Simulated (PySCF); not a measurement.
C6H12NP (SMILES CC=P1(N(C)C)C=C1)

```yaml
atoms:
  - { symbol: C, position_ang: [2.7452, -0.2799, -1.1368] }
  - { symbol: C, position_ang: [1.3732, -0.7267, -0.7308] }
  - { symbol: P, position_ang: [0.3937, 0.1490, 0.2806] }
  - { symbol: N, position_ang: [-1.2171, -0.2886, 0.1092] }
  - { symbol: C, position_ang: [-2.1635, -0.1991, 1.1886] }
  - { symbol: C, position_ang: [-1.7851, -0.5535, -1.1921] }
  - { symbol: C, position_ang: [0.6165, 0.9375, 1.8681] }
  - { symbol: C, position_ang: [0.7895, 1.7762, 0.8304] }
  - { symbol: H, position_ang: [2.9149, 0.7801, -0.8832] }
  - { symbol: H, position_ang: [2.9021, -0.3657, -2.2272] }
  - { symbol: H, position_ang: [3.5590, -0.8523, -0.6526] }
  - { symbol: H, position_ang: [1.0608, -1.7622, -0.8928] }
  - { symbol: H, position_ang: [-2.9194, 0.5890, 1.0088] }
  - { symbol: H, position_ang: [-1.6498, 0.0336, 2.1316] }
  - { symbol: H, position_ang: [-2.6987, -1.1564, 1.3234] }
  - { symbol: H, position_ang: [-2.5238, 0.2208, -1.4750] }
  - { symbol: H, position_ang: [-2.2979, -1.5317, -1.2062] }
  - { symbol: H, position_ang: [-0.9827, -0.5721, -1.9411] }
  - { symbol: H, position_ang: [0.7297, 0.9873, 2.9577] }
  - { symbol: H, position_ang: [1.0998, 2.8156, 0.6770] }
```

Geometry: PBE0-D3(BJ)/def2-SVP.

Computed with B3LYP/def2-SVPD, SCF density, gas phase (PySCF 2.14.0).

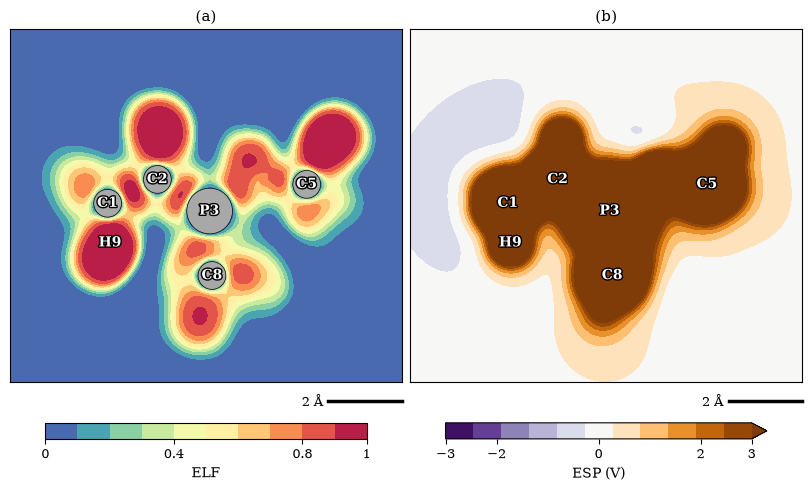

Figure 1. (a) ELF; (b) electrostatic potential on the plane of atoms C1, C2 and P3. Grey discs cover the atomic cores in the ELF map.

What does the map show?

- Atoms in the plane: C, P and H.
- C–P (1.66 Å): the ELF peaks at about 0.90 between the atoms (a covalent bond).
- C–H (1.10 Å): the ELF climbs to about 1 towards the hydrogen, as it does in any bond to H (an ordinary covalent bond to hydrogen).
- C–C (1.50 Å): the ELF peaks at about 0.95 between the atoms (a shared electron pair).
- C–P (1.76 Å): the ELF peaks at about 0.80 between the atoms: a covalent bond.
- The ELF also peaks beside N4, away from the bonds: lone-pair regions.
- In this plane, outside the dense part of the molecule, the potential is most negative (−0.4 V) near C1.

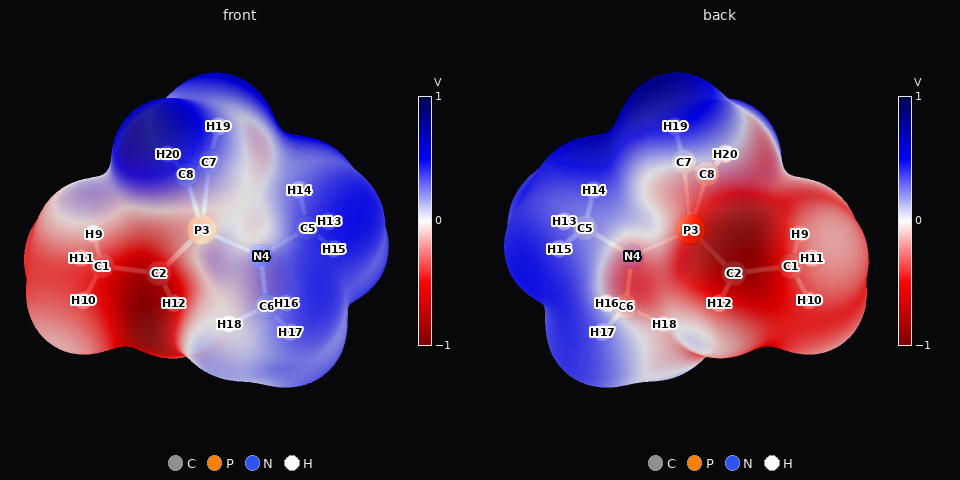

Figure 2. The electrostatic potential painted on the density surface at 0.001 e/bohr³, seen from the front and from behind; the colour scale runs from red (negative) to blue (positive).

Which sites attract a positive test charge, and which a negative one?

A positive charge is drawn to the negative regions and a negative charge to the positive ones. The most negative region (about −1.0 V, or −23 kcal/mol for a unit charge) lies over C2, the most positive (about +0.8 V, or +18 kcal/mol for a unit charge) over H19 and H20.

How polar is the molecule by this calculation?

Its dipole moment is 2.48 D.

Timing: the TDDFT B3LYP/def2-SVPD run behind this (20 atoms in its input) took 2.6 min on one thread of Intel Xeon Platinum 8259CL, with a peak memory of 1 GiB. The host was shared with other jobs, which can slow a run.
